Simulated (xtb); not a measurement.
Run report: CH4ClInOS, geometry relaxation (part 1 of 2)

System: CH4ClInOS.
Method: GFN2-xTB (xtb 6.7.1 later snapshot).

The geometry comes from this level: GFN2-xTB.

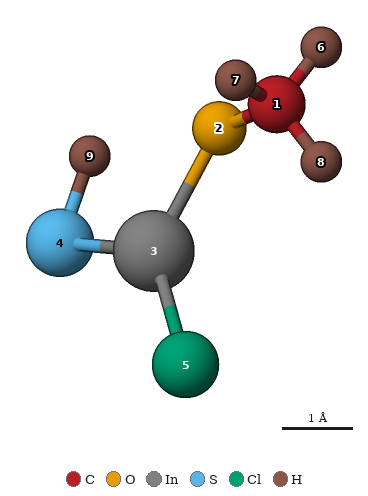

Fig. 1: The structure as given in the input (ball-and-stick view, seen at a tilt; atoms are numbered from 1 in the order of the input). Sticks mark near contacts.

Input file (struc.tmol):
```
$coord
      1.845147485346      2.008986740351      1.485853857271  c
      0.424564768420     -0.206169120197      1.162389436519  o
     -1.585650293912     -1.062252849175     -1.947343874166  in
     -3.339013781385     -5.223070727637     -1.360451631641  s
     -1.831503662726      1.989919403753     -5.069757247146  cl
      2.105986382328      2.267028842669      3.520937715403  h
      3.703995485095      1.848114355362      0.590274852288  h
      0.884637490721      3.685797422515      0.739298654476  h
     -2.208182771148     -5.308372964903      0.878798236996  h
$end
```

Launched with:
```bash
xtb struc.tmol --chrg 0 --opt vtight > out.txt 2> xtb.err
```

Log:
```
* xtb version 6.7.1
   ID    Z sym.   atoms
    1    6 c      1
    2    8 o      2
    3   49 in     3
    4   16 s      4
    5   17 cl     5
    6    1 h      6-9

           -------------------------------------------------
          |                Calculation Setup                |
           -------------------------------------------------

          program call               : xtb struc.tmol --chrg 0 --opt vtight
          coordinate file            : struc.tmol
          omp threads                :                     1

           -------------------------------------------------
          |                 G F N 2 - x T B                 |
           -------------------------------------------------

      * Hamiltonian:
        H0-scaling (s, p, d)           1.850000    2.230000    2.230000
        zeta-weighting                 0.500000
      * Dispersion:
        s8                             2.700000
        a1                             0.520000
        a2                             5.000000
        s9                             5.000000
      * Repulsion:
        kExp                           1.500000    1.000000
        rExp                           1.000000
      * Coulomb:
        alpha                          2.000000
        third order                    shell-resolved
        anisotropic                    true
        a3                             3.000000
        a5                             4.000000
        cn-shift                       1.200000
        cn-exp                         4.000000
        max-rad                        5.000000

          ...................................................
          :                      SETUP                      :
          :.................................................:
          :  # basis functions                  42          :
          :  # atomic orbitals                  39          :
          :  # shells                           17          :
          :  # electrons                        30          :
          :  max. iterations                   250          :
          :  Hamiltonian                  GFN2-xTB          :
          :  restarted?                      false          :
          :  GBSA solvation                  false          :
          :  PC potential                    false          :
          :  electronic temp.          300.0000000     K    :
          :  accuracy                    1.0000000          :
          :  -> integral cutoff          0.2500000E+02      :
          :  -> integral neglect         0.1000000E-07      :
          :  -> SCF convergence          0.1000000E-05 Eh   :
          :  -> wf. convergence          0.1000000E-03 e    :
          :  Broyden damping             0.4000000          :
          :  net charge                          0          :
          :  unpaired electrons                  0          :
          ...................................................

 iter      E             dE          RMSdq      gap      omega  full diag
   1    -17.3671995 -0.173672E+02  0.132E+01    2.06       0.0  T
   2    -17.4057007 -0.385012E-01  0.701E+00    2.43       1.0  T
   3    -17.4068013 -0.110067E-02  0.473E+00    2.07       1.0  T
   4    -17.4117039 -0.490258E-02  0.828E-01    2.19       1.0  T
   5    -17.4119495 -0.245582E-03  0.480E-01    2.20       1.0  T
   6    -17.4119867 -0.372036E-04  0.168E-01    2.23       1.0  T
   7    -17.4120124 -0.257401E-04  0.498E-02    2.23       1.0  T
   8    -17.4120139 -0.148795E-05  0.295E-02    2.23       1.1  T
   9    -17.4120149 -0.989957E-06  0.174E-02    2.24       1.9  T
  10    -17.4120158 -0.866368E-06  0.972E-03    2.24       3.4  T
  11    -17.4120159 -0.965436E-07  0.407E-03    2.24       8.2  T
  12    -17.4120159 -0.207675E-07  0.134E-03    2.24      24.8  T
  13    -17.4120159 -0.468447E-09  0.341E-04    2.24      97.9  T
  14    -17.4120159 -0.111246E-09  0.100E-04    2.24     332.4  T

   *** convergence criteria satisfied after 14 iterations ***

         #    Occupation            Energy/Eh            Energy/eV
      -------------------------------------------------------------
         1        2.0000           -1.0607747             -28.8651
       ...           ...                  ...                  ...
         9        2.0000           -0.5054373             -13.7536
        10        2.0000           -0.4503611             -12.2549
        11        2.0000           -0.4484272             -12.2023
        12        2.0000           -0.4453378             -12.1183
        13        2.0000           -0.4240087             -11.5379
        14        2.0000           -0.4226554             -11.5010
        15        2.0000           -0.4102602             -11.1637 (HOMO)
        16                         -0.3280718              -8.9273 (LUMO)
        17                         -0.1706593              -4.6439
        18                         -0.1593800              -4.3370
        19                         -0.0728934              -1.9835
        20                         -0.0344355              -0.9370
       ...                                ...                  ...
        39                          1.0289504              27.9992
      -------------------------------------------------------------
                  HL-Gap            0.0821884 Eh            2.2365 eV
             Fermi-level           -0.3691660 Eh          -10.0455 eV

 SCC (total)                   0 d,  0 h,  0 min,  0.008 sec
 SCC setup                      ...        0 min,  0.000 sec (  0.911%)
 Dispersion                     ...        0 min,  0.000 sec (  0.389%)
 classical contributions        ...        0 min,  0.000 sec (  0.085%)
 integral evaluation            ...        0 min,  0.001 sec ( 12.583%)
 iterations                     ...        0 min,  0.005 sec ( 63.009%)
 molecular gradient             ...        0 min,  0.002 sec ( 21.937%)
 printout                       ...        0 min,  0.000 sec (  0.936%)

         :::::::::::::::::::::::::::::::::::::::::::::::::::::
         ::                     SUMMARY                     ::
         :::::::::::::::::::::::::::::::::::::::::::::::::::::
         :: total energy             -17.337908981430 Eh    ::
         :: gradient norm              0.000380511123 Eh/a0 ::
         :: HOMO-LUMO gap              2.236459010708 eV    ::
         ::.................................................::
         :: SCC energy               -17.412001626842 Eh    ::
         :: -> isotropic ES            0.042548883504 Eh    ::
         :: -> anisotropic ES         -0.000142966031 Eh    ::
         :: -> anisotropic XC          0.003077137786 Eh    ::
         :: -> dispersion             -0.005873818480 Eh    ::
         :: repulsion energy           0.074092645411 Eh    ::
         :: add. restraining           0.000000000000 Eh    ::
         :: total charge               0.000000000000 e     ::
         :::::::::::::::::::::::::::::::::::::::::::::::::::::

      -----------------------------------------------------------
     |                   =====================                   |
     |                        A N C O P T                        |
     |                   =====================                   |
     |               Approximate Normal Coordinate               |
     |                Rational Function Optimizer                |
      -----------------------------------------------------------

          ...................................................
          :                      SETUP                      :
          :.................................................:
          :   optimization level         verytight          :
          :   max. optcycles                   200          :
          :   ANC micro-cycles                  20          :
          :   degrees of freedom                21          :
          :.................................................:
          :   RF solver                   davidson          :
          :   write xtbopt.log                true          :
          :   linear?                        false          :
          :   energy convergence         0.1000000E-06 Eh   :
          :   grad. convergence          0.2000000E-03 Eh/α :
          :   maximum RF displ.          1.0000000          :
          :   Hlow (freq-cutoff)         0.1000000E-01      :
          :   Hmax (freq-cutoff)         5.0000000          :
          :   S6 in model hess.         20.0000000          :
          ...................................................

generating ANC from exact Hessian ...
Using Lindh-Hessian (1995)
 Shifting diagonal of input Hessian by    1.0331247980218689E-002
 Lowest  eigenvalues of input Hessian
    0.010000    0.000000    0.000000    0.000000    0.000000    0.000000
    0.000000    0.010713    0.010750    0.011409    0.011512    0.011850
    0.017549    0.021788    0.053343    0.106018    0.115115    0.124179
 Highest eigenvalues
    0.345556    0.508525    0.843110    1.100890    1.107131    1.424748

........................................................................
.............................. CYCLE    1 ..............................
........................................................................

 iter      E             dE          RMSdq      gap      omega  full diag
   1    -17.4120159 -0.174120E+02  0.662E-05    2.24       0.0  T
   2    -17.4120159 -0.466116E-11  0.413E-05    2.24     807.6  T
   3    -17.4120159 -0.179412E-11  0.329E-05    2.24    1011.8  T
     SCC iter.                  ...        0 min,  0.001 sec
     gradient                   ...        0 min,  0.002 sec
 * total energy  :   -17.3379090 Eh     change       -0.2219380E-10 Eh
   gradient norm :     0.0003805 Eh/α   predicted     0.0000000E+00 (-100.00%)
   displ. norm   :     0.0260234 α      lambda       -0.3984569E-05
   maximum displ.:     0.0178111 α      in ANC's #6, #5, #4, ...

........................................................................
.............................. CYCLE    2 ..............................
........................................................................

 iter      E             dE          RMSdq      gap      omega  full diag
   1    -17.4120212 -0.174120E+02  0.821E-02    2.23       0.0  T
   2    -17.4120215 -0.242324E-06  0.549E-02    2.24       1.0  T
   3    -17.4120214  0.103865E-06  0.164E-02    2.23       2.0  T
   4    -17.4120215 -0.161574E-06  0.692E-03    2.24       4.8  T
   5    -17.4120215 -0.143590E-07  0.135E-03    2.24      24.7  T
   6    -17.4120215 -0.137863E-08  0.114E-03    2.24      29.4  T
   7    -17.4120215 -0.761489E-09  0.486E-04    2.24      68.6  T
   8    -17.4120215 -0.206470E-09  0.258E-04    2.24     129.3  T
     SCC iter.                  ...        0 min,  0.003 sec
     gradient                   ...        0 min,  0.002 sec
 * total energy  :   -17.3379058 Eh     change        0.3150233E-05 Eh
   gradient norm :     0.0006841 Eh/α   predicted    -0.1993538E-05 (-163.28%)
   displ. norm   :     0.0166568 α      lambda       -0.6023230E-05
   maximum displ.:     0.0121343 α      in ANC's #6, #4, #5, ...

........................................................................
.............................. CYCLE    3 ..............................
........................................................................

 iter      E             dE          RMSdq      gap      omega  full diag
   1    -17.4120806 -0.174121E+02  0.631E-02    2.24       0.0  T
   2    -17.4120808 -0.255714E-06  0.383E-02    2.24       1.0  T
   3    -17.4120808  0.767032E-07  0.158E-02    2.24       2.1  T
   4    -17.4120809 -0.128953E-06  0.411E-03    2.24       8.1  T
   5    -17.4120809 -0.182265E-08  0.850E-04    2.24      39.2  T
   6    -17.4120809 -0.113969E-08  0.666E-04    2.24      50.0  T
     SCC iter.                  ...        0 min,  0.002 sec
     gradient                   ...        0 min,  0.002 sec
 * total energy  :   -17.3379103 Eh     change       -0.4422137E-05 Eh
   gradient norm :     0.0001745 Eh/α   predicted    -0.3013246E-05 ( -31.86%)
   displ. norm   :     0.0061279 α      lambda       -0.4204899E-06
   maximum displ.:     0.0032465 α      in ANC's #3, #9, #6, ...

........................................................................
.............................. CYCLE    4 ..............................
........................................................................

 iter      E             dE          RMSdq      gap      omega  full diag
   1    -17.4120156 -0.174120E+02  0.177E-02    2.23       0.0  T
   2    -17.4120157 -0.113413E-06  0.132E-02    2.23       2.5  T
   3    -17.4120157  0.267292E-07  0.394E-03    2.23       8.5  T
   4    -17.4120158 -0.542702E-07  0.137E-03    2.23      24.3  T
   5    -17.4120158 -0.401151E-09  0.542E-04    2.23      61.5  T
   6    -17.4120158 -0.299185E-09  0.278E-04    2.23     120.1  T
     SCC iter.                  ...        0 min,  0.002 sec
     gradient                   ...        0 min,  0.002 sec
 * total energy  :   -17.3379102 Eh     change        0.3449895E-07 Eh
   gradient norm :     0.0002730 Eh/α   predicted    -0.2093601E-06 (-706.86%)
   displ. norm   :     0.0038545 α      lambda       -0.4003436E-06
   maximum displ.:     0.0017182 α      in ANC's #3, #2, #7, ...

........................................................................
.............................. CYCLE    5 ..............................
........................................................................

 iter      E             dE          RMSdq      gap      omega  full diag
   1    -17.4120511 -0.174121E+02  0.108E-02    2.24       0.0  T
   2    -17.4120511 -0.663269E-07  0.707E-03    2.24       4.7  T
   3    -17.4120511 -0.140191E-07  0.425E-03    2.24       7.8  T
   4    -17.4120511 -0.398999E-08  0.257E-03    2.24      13.0  T
   5    -17.4120511 -0.188834E-08  0.649E-04    2.24      51.3  T
   6    -17.4120511 -0.185615E-09  0.173E-04    2.24     193.1  T
     SCC iter.                  ...        0 min,  0.002 sec
     gradient                   ...        0 min,  0.002 sec
 * total energy  :   -17.3379105 Eh     change       -0.2865054E-06 Eh
   gradient norm :     0.0001392 Eh/α   predicted    -0.1990419E-06 ( -30.53%)
   displ. norm   :     0.0043947 α      lambda       -0.1823289E-06
   maximum displ.:     0.0025411 α      in ANC's #7, #2, #3, ...

........................................................................
.............................. CYCLE    6 ..............................
........................................................................
```

Time and hardware: the xtb run behind this (9 atoms in its input) took 0.06 s of wall time on one thread of Arm Neoverse V1. The host was shared with other jobs.
